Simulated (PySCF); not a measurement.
## Single-point calculation, with input and output: C2H2S

C2H2S, computed with SVWN5/def2-SVPD, RKS (PySCF 2.14.0).

The geometry comes from this level: PBE0-D4/def2-TZVP.

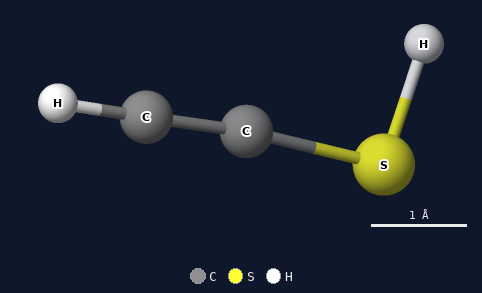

Fig. 1: The structure as given in the input (ball-and-stick view, seen at a tilt).

**Input (job.py)**
```python
# C#CS
from pyscf import gto, dft

mol = gto.M(
    atom='geometry.xyz',
    verbose=3,
    basis='def2-svpd',
    max_memory=1860,
)

myscf = dft.RKS(mol)
myscf.xc = 'svwn'
myscf.conv_tol = 1e-10
myscf.grids.level = 5
myscf.kernel()
if not myscf.converged:
    myscf = myscf.newton().run(myscf.mo_coeff, myscf.mo_occ)

e_final = myscf.e_tot
print('E = %.10f Eh' % e_final)
```

**File geometry.xyz**
```
5

C     -1.196800    -0.342000     0.001900
C      0.000700    -0.223700     0.026100
S      1.678900    -0.197600     0.083400
H     -2.256800    -0.433400    -0.021800
H      1.823900     1.123100    -0.131000
```

Run on 1 thread of Arm Neoverse V1, 24 GiB of memory available, shared host.

Run as:
```bash
OMP_NUM_THREADS=1 python job.py
```

**Output**
```
converged SCF energy = -473.259364846093
E = -473.2593648461 Eh
```

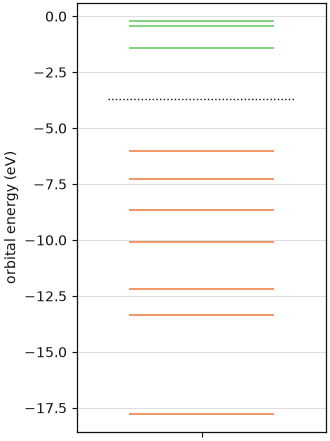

Fig. 2: Orbital energies near the frontier; the dotted line parts filled from empty levels, and levels within 0.02 eV of each other stand side by side. Highest filled −6.00 eV, lowest empty −1.42 eV, 4.58 eV apart.

**Key numbers**

| quantity | value |
| --- | --- |
| outcome | converged |
| total energy | −473.259365 hartree |
| basis functions | 83 |
| HOMO | −6.00 eV |
| LUMO | −1.42 eV |
| dipole moment | 0.84 D |
| wall time | 13 s |
| peak memory | 0.27 GiB |
